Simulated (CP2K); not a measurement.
# 3-fluoropyridine: bond lengths and angles

3-fluoropyridine (C₅H₄FN), its geometry optimised with PBE in CP2K. Hydrogen atoms carry no label.

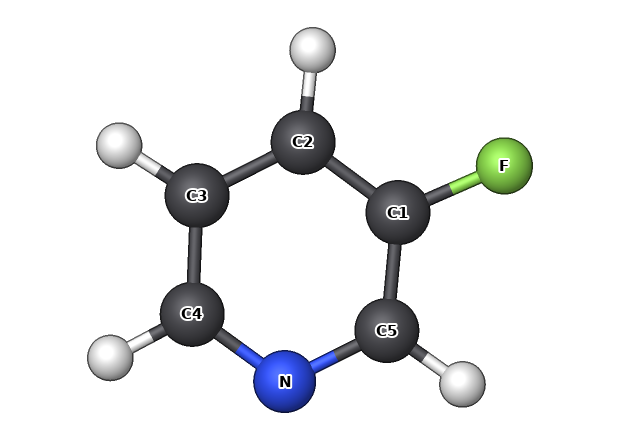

All atoms other than hydrogen lie in one plane, to within 0.01 Å. Among the bonds without hydrogen the shortest is an N–C bond with 1.344 Å, the longest a C–C bond with 1.398 Å.

| bond | length (Å) |
| --- | --- |
| F–C1 | 1.367 |
| C1–C2 | 1.389 |
| C1–C5 | 1.395 |
| C2–C3 | 1.397 |
| C3–C4 | 1.398 |
| C4–N | 1.345 |
| N–C5 | 1.344 |

```
   angle  degrees
 F–C1–C2    119.8
 F–C1–C5    119.1
C2–C1–C5    121.1
C1–C2–C3    116.8
C2–C3–C4    119.0
 C3–C4–N    123.7
 C4–N–C5    117.4
 C1–C5–N    122.0
```

Run time: 4.2 min on 2 threads of Arm Neoverse V1, shared host (CP2K, relaxation, PBE, C5H4FN, 11 atoms, basis TZV2P-MOLOPT).
